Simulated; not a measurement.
| atom | x (Å) | y (Å) | z (Å) |
| --- | --- | --- | --- |
| Si | -1.8147 | 0.2075 | 1.2725 |
| C | 0.8999 | -0.2107 | 0.1064 |
| C | 0.9375 | 0.0414 | -1.3889 |
| O | -1.9006 | 1.7021 | 1.5184 |
| H | 0.5170 | 0.6687 | 0.6431 |
| H | -1.4474 | -0.7890 | 2.3108 |
| H | -2.2187 | -0.4500 | 0.0032 |
| H | 1.8918 | -0.4050 | 0.5212 |
| H | 0.2910 | -1.0907 | 0.3480 |
| H | -0.0601 | 0.2420 | -1.7856 |
| H | 1.3411 | -0.8203 | -1.9245 |
| H | 1.5633 | 0.9041 | -1.6245 |

The product side of a reaction path; geometry: PBE0-D4/def2-TZVP.

Computed with RKS PBE0-D4/def2-TZVPP.

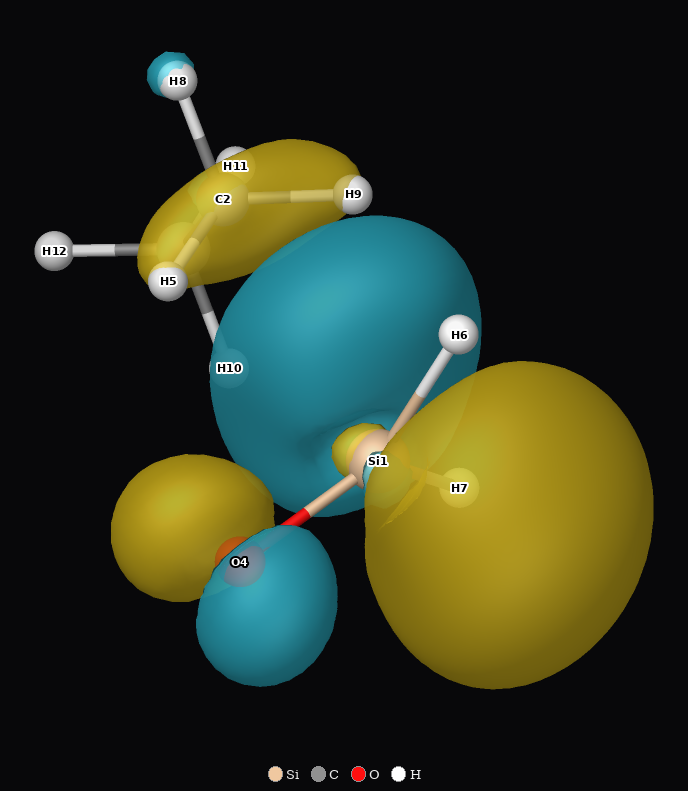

H₂OSi···C₂H₆. The LUMO at ±0.1 Å⁻³ᐟ² (yellow and cyan are the two phases), seen at an oblique angle.

**What is the character of this orbital?**

By Hirshfeld shares it lies mainly on Si1 (about 60 %) and O4 (about 15 %). Its energy is −1.60 eV.

Cost: the PBE0-D4/def2-TZVPP run behind this (12 atoms in its input) took 4.2 s (wall time) on 4 threads of Intel Xeon Platinum 8175M. The host was shared, so the time is rough. The program was a development build.
